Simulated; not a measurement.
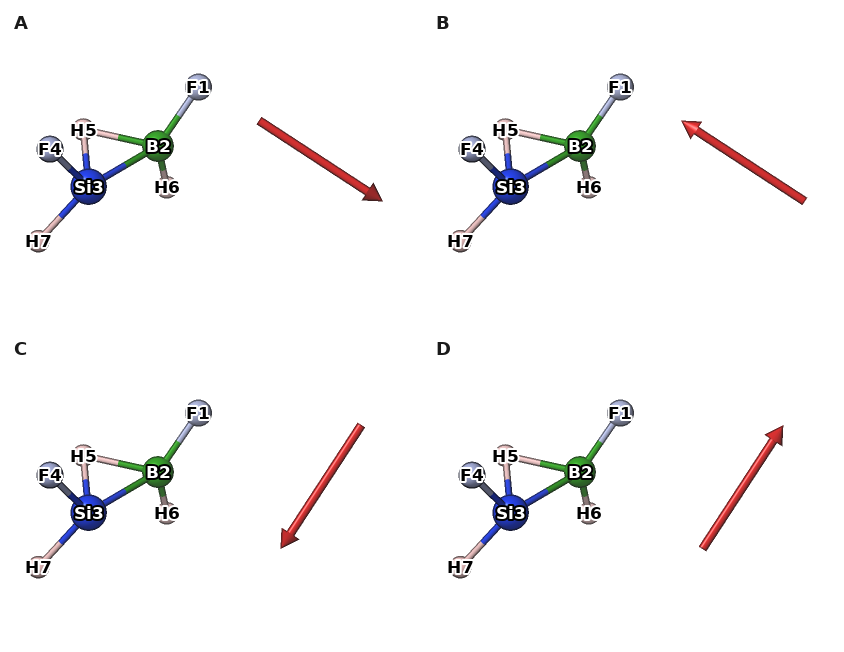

The same molecule four times, each with an arrow. Computed geometry: PBE0-D4/def2-TZVP optimisation. No frequency run is at hand to confirm it as a minimum. Properties computed with RKS PBE0-D4/def2-TZVP.

**Which arrow points along the dipole moment, from the negative to the positive end?**

C. The dipole moment is 2.03 D; it points from the side of F1 to the side of H7 (the outermost atoms at the two ends).

The PBE0-D4/def2-TZVP run behind this (7 atoms in its input) took 23 s (wall time) on 2 threads of Arm Neoverse V2. The host was shared with other jobs. The program was a development build.
